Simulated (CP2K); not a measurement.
# GaH2OF (SMILES [OH][GaH][F]) at PBE/TZV2P-MOLOPT-PBE-GTH (core potential)

Aim: the vertical ionisation energy of GaH2OF at PBE/TZV2P-MOLOPT-PBE-GTH (core potential), from 2 runs. 

The calculation is run with CP2K 2026.2.

## 1. The structure to begin with

GaH2OF: 5 atoms, total charge 0, spin state singlet. As SMILES, `[OH][GaH][F]`. Geometry: relaxed at PBE0-D4/def2-TZVP. This is one conformer, not always the lowest.

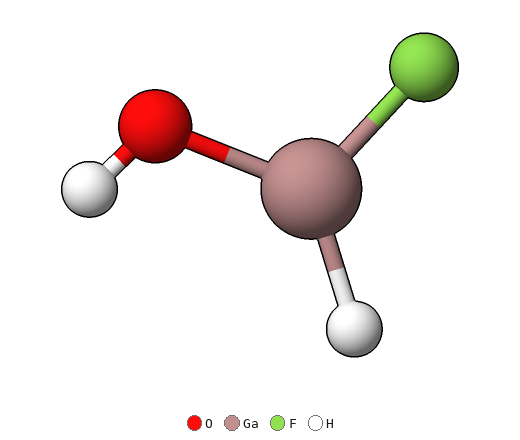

Viewed from a chosen angle; oxygen red, gallium pink, fluorine green, hydrogen white.

## 2. A single-point energy at PBE/TZV2P-MOLOPT-PBE-GTH (core potential)

molecule.inp

```
&GLOBAL
   PROJECT molecule
   RUN_TYPE ENERGY
   PRINT_LEVEL MEDIUM
&END

&FORCE_EVAL
   METHOD QS
   &DFT
      BASIS_SET_FILE_NAME BASIS_MOLOPT_UZH
      POTENTIAL_FILE_NAME POTENTIAL_UZH
      CHARGE 0
      MULTIPLICITY 1
      &QS
         METHOD GPW
         EPS_DEFAULT 1.0E-10
      &END
      &MGRID
         CUTOFF 400
         REL_CUTOFF 50
         NGRIDS 4
      &END
      &POISSON
         PERIODIC NONE
         POISSON_SOLVER MULTIPOLE
      &END
      &SCF
         SCF_GUESS ATOMIC
         EPS_SCF 1.0E-06
         MAX_SCF 30
         &OT ON
            MINIMIZER DIIS
            PRECONDITIONER FULL_SINGLE_INVERSE
         &END
         &OUTER_SCF
            EPS_SCF 1.0E-06
            MAX_SCF 5
         &END
      &END
      &XC
         &XC_FUNCTIONAL PBE
         &END
      &END
      &PRINT
         &MOMENTS
            PERIODIC F
            REFERENCE COM
            MAX_MOMENT 1
         &END
         &MO_CUBES
            NLUMO 5
            NHOMO -1
            WRITE_CUBE F
         &END
         &HIRSHFELD OFF
         &END
      &END
   &END
   &SUBSYS
      &CELL
         ABC [angstrom] 9.8 10.2 8.8
         PERIODIC NONE
      &END
      &COORD
         O     -1.130400    -0.588700    -0.283800
         Ga     0.383700     0.280500     0.015600
         F      0.438300     1.777800    -0.881200
         H     -1.210600    -1.420700     0.187200
         H      1.569000    -0.122600     0.920900
      &END
      &TOPOLOGY
         &CENTER_COORDINATES
         &END
      &END
      &KIND O
         BASIS_SET TZV2P-MOLOPT-PBE-GTH-q6
         POTENTIAL GTH-PBE-q6
      &END
      &KIND Ga
         BASIS_SET TZV2P-MOLOPT-PBE-GTH-q13
         POTENTIAL GTH-PBE-q13
      &END
      &KIND F
         BASIS_SET TZV2P-MOLOPT-PBE-GTH-q7
         POTENTIAL GTH-PBE-q7
      &END
      &KIND H
         BASIS_SET TZV2P-MOLOPT-PBE-GTH-q1
         POTENTIAL GTH-PBE-q1
      &END
   &END
&END
```

The run is started by

```bash
OMP_NUM_THREADS=1 cp2k.psmp molecule.inp > molecule.out
```

The log of the run:

```text
CP2K| version string:                                       CP2K version 2026.2
[...]
 GLOBAL| Method name                                                        CP2K
[...]
 GLOBAL| Run type                                                         ENERGY
[...]
 DFT| Spin restricted Kohn-Sham (RKS) calculation                            RKS
 DFT| Multiplicity                                                             1
[...]
 DFT| Charge                                                                   0
[...]
 FUNCTIONAL| PBE:
 QS| Method:                                                                 GPW
[...]
 QS| Density cutoff [a.u.]:                                                200.0
[...]
 QS| Relative density cutoff [a.u.]:                                        25.0
[...]
                             - Atoms:                                          5
[...]
                             - Spherical basis functions:                    127
[...]
 Number of electrons:                                                         28
[...]
     1 OT DIIS     0.80E-01    2.5     0.21012217      -112.3948490575 -1.12E+02
[...]
     5 OT DIIS     0.80E-01    2.3     0.00000056      -116.0713390500 -3.02E-10
  *** SCF run converged in     5 steps ***
[...]
  Overlap energy of the core charge distribution:               0.00000023049380
  Self energy of the core charge distribution:               -206.00143411409826
  Core Hamiltonian energy:                                     60.25746557520320
  Hartree energy:                                              48.75415631891857
  Exchange-correlation energy:                                -19.08152706048074
  Total energy:                                              -116.07133904996340
[...]
                     Mulliken Population Analysis
 #  Atom  Element  Kind  Atomic population                           Net charge
       1     O        1          6.434392                             -0.434392
       2     Ga       2         12.223358                              0.776642
       3     F        3          7.432344                             -0.432344
       4     H        4          0.863506                              0.136494
       5     H        4          1.046401                             -0.046401
 # Total charge                             28.000000                 -0.000000
[...]
  Dipole moment [Debye]
    X=  0.9021888E+00 Y= -0.2470258E+01 Z=  0.2038257E+01  Total=      3.3272527
[...]
 HOMO - LUMO gap [eV] :    5.951165
 ENERGY| Total FORCE_EVAL ( QS ) energy [hartree]           -116.071339049963399
[...]
```

It took 69 s on 1 thread of AMD EPYC 7R13 (Zen 3), shared host; peak memory 0.78 GiB.

## 3. The doublet cation, same level

gas.inp

```
&GLOBAL
   PROJECT gas
   RUN_TYPE ENERGY
   PRINT_LEVEL MEDIUM
&END

&FORCE_EVAL
   METHOD Quickstep
   &DFT
      BASIS_SET_FILE_NAME BASIS_MOLOPT_UZH
      POTENTIAL_FILE_NAME POTENTIAL_UZH
      CHARGE 1
      MULTIPLICITY 2
      UKS T
      &QS
         METHOD GPW
         EPS_DEFAULT 1.0E-10
      &END
      &MGRID
         CUTOFF 400
         REL_CUTOFF 50
         NGRIDS 4
      &END
      # isolated system
      &POISSON
         PERIODIC NONE
         POISSON_SOLVER MULTIPOLE
      &END
      &SCF
         SCF_GUESS ATOMIC
         EPS_SCF 1.0E-06
         MAX_SCF 40
         &OT
            MINIMIZER DIIS
            PRECONDITIONER FULL_ALL
         &END
         &OUTER_SCF
            EPS_SCF 1.0E-06
            MAX_SCF 6
         &END
      &END
      # functional
      &XC
         &XC_FUNCTIONAL PBE
         &END
      &END
      # extra output
      &PRINT
         &MOMENTS
            PERIODIC F
            REFERENCE COM
            MAX_MOMENT 1
         &END
         &MO_CUBES
            NLUMO 3
            NHOMO -1
            WRITE_CUBE F
         &END
         &HIRSHFELD OFF
         &END
      &END
   &END
   &SUBSYS
      # box in angstrom
      &CELL
         ABC 9.8 10.2 8.8
         PERIODIC NONE
      &END
      &COORD
         O      3.590400     4.332750     4.096350
         Ga     5.104500     5.201950     4.395750
         F      5.159100     6.699250     3.498950
         H      3.510200     3.500750     4.567350
         H      6.289800     4.798850     5.301050
      &END
      &KIND O
         BASIS_SET TZV2P-MOLOPT-PBE-GTH-q6
         POTENTIAL GTH-PBE-q6
      &END
      &KIND Ga
         BASIS_SET TZV2P-MOLOPT-PBE-GTH-q13
         POTENTIAL GTH-PBE-q13
      &END
      &KIND F
         BASIS_SET TZV2P-MOLOPT-PBE-GTH-q7
         POTENTIAL GTH-PBE-q7
      &END
      &KIND H
         BASIS_SET TZV2P-MOLOPT-PBE-GTH-q1
         POTENTIAL GTH-PBE-q1
      &END
   &END
&END
```

The run is started by

```bash
OMP_NUM_THREADS=1 cp2k.psmp -i gas.inp > gas.out 2>&1
```

The log of the run:

```text
CP2K| version string:                                       CP2K version 2026.2
[...]
 GLOBAL| Method name                                                        CP2K
[...]
 GLOBAL| Run type                                                         ENERGY
[...]
 DFT| Spin unrestricted (spin-polarized) Kohn-Sham calculation               UKS
 DFT| Multiplicity                                                             2
[...]
 DFT| Charge                                                                   1
[...]
 FUNCTIONAL| PBE:
 QS| Method:                                                                 GPW
[...]
 QS| Density cutoff [a.u.]:                                                200.0
[...]
 QS| Relative density cutoff [a.u.]:                                        25.0
[...]
                             - Atoms:                                          5
[...]
                             - Spherical basis functions:                    127
[...]
 Number of electrons:                                                         14
[...]
     1 OT DIIS     0.15E+00    2.8     0.11967280      -111.6898954989 -1.12E+02
[...]
    17 OT DIIS     0.15E+00    3.7     0.00000081      -115.6536334923 -8.16E-09
  *** SCF run converged in    17 steps ***
[...]
  Overlap energy of the core charge distribution:               0.00000023049380
  Self energy of the core charge distribution:               -206.00143411409826
  Core Hamiltonian energy:                                     59.88802101818454
  Hartree energy:                                              49.19392784334343
  Exchange-correlation energy:                                -18.73414847026220
  Total energy:                                              -115.65363349233868
[...]
                     Mulliken Population Analysis
 #  Atom  Element  Kind  Atomic population (alpha,beta) Net charge  Spin moment
       1     O        1         3.322997     2.844920    -0.167917     0.478077
       2     Ga       2         5.967783     5.943772     1.088446     0.024011
       3     F        3         3.737292     3.496602    -0.233895     0.240690
       4     H        4         0.404206     0.401924     0.193870     0.002283
       5     H        4         0.567721     0.312783     0.119496     0.254939
 # Total charge and spin       14.000000    13.000000     1.000000     1.000000
[...]
  Dipole moment [Debye]
    X=  0.5175761E+00 Y= -0.3677755E+01 Z=  0.2680979E+01  Total=      4.5805474
[...]
 WARNING : did not converge in ot_eigensolver
 number of iterations          299  exceeded maximum
 current gradient / target gradient   2.1502838186222492E-004  /    1.0000000000000001E-005
[...]
 WARNING : did not converge in ot_eigensolver
 number of iterations          299  exceeded maximum
 current gradient / target gradient   1.2881024920709458E-004  /    1.0000000000000001E-005
[...]
 HOMO - LUMO gap [eV] :    0.349354
 ENERGY| Total FORCE_EVAL ( QS ) energy [hartree]           -115.653633492338685
[...]
```

Run time: 2.9 min. Hardware: 1 thread of AMD EPYC 7R13 (Zen 3), shared host; peak memory 0.96 GiB.

## 4. Outcome

At PBE/TZV2P-MOLOPT-PBE-GTH (core potential):

| quantity | value |
| --- | --- |
| singlet GaH2OF: total energy | -116.07134 Eh |
| singlet GaH2OF: dipole moment | 3.33 D |
| singlet GaH2OF: HOMO energy | -7.75 eV |
| singlet GaH2OF: LUMO energy | -1.80 eV |
| singlet GaH2OF: HOMO–LUMO gap | 5.95 eV |
| doublet cation: total energy | -115.65363 Eh |
| doublet cation: HOMO energy (highest over α and β) | -15.22 eV |
| doublet cation: LUMO energy (lowest over α and β) | -14.87 eV |
| doublet cation: ⟨S²⟩ | 0.758 |
| vertical ionisation energy (to the doublet cation) | 11.366 eV |

The vertical ionisation energy comes to 11.37 eV (262 kcal/mol). −ε(HOMO) before ionisation, 7.75 eV, is 3.61 eV below this ionisation energy.
